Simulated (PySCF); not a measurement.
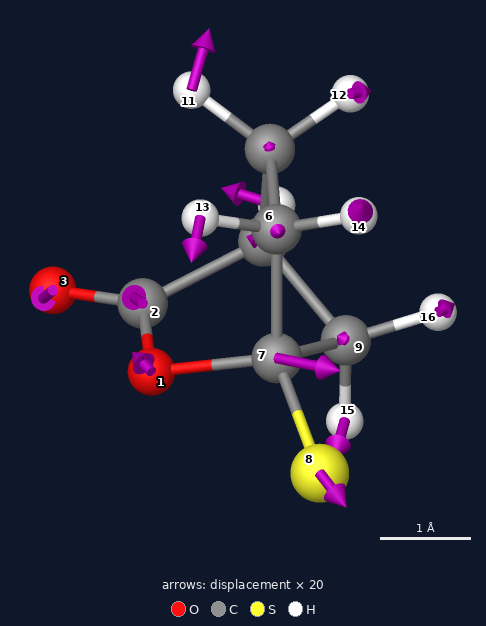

This is a relaxation of C₆H₇O₂S (charge −1). The starting structure is drawn; purple arrows show the displacements, magnified 20 times. The two geometries are superimposed by the best rigid fit.

The picture is a ball-and-stick view, seen from a free direction.

The start comes from GFN2-xTB.

All numbers below come from PBE0-D3(BJ)/def2-SVP geometry optimisation, gas phase in PySCF 2.14.0, density-fitted response routines. 

Q: Describe the change and its energy.

A: A C atom moves most after the best rigid fit: 0.043 Å. By element the largest moves are C 0.043 Å, H 0.036 Å, O 0.033 Å, S 0.028 Å. Among the contacts that change: C–O 1.504 → 1.558 Å, C–H 1.089 → 1.099 Å, C–O 1.311 → 1.320 Å, C–C 1.542 → 1.547 Å. Among the angles between lasting bonds that change: O–C–C 99.9° → 97.5°. Over 4 geometry steps the energy falls by 0.058 eV. Largest force component: 0.9 eV/Å at the start, 0.0063 eV/Å at the end. The run took about 2.7 core-minutes on a shared host.

Limits of the set-up: the basis has no diffuse functions, which an anion needs.
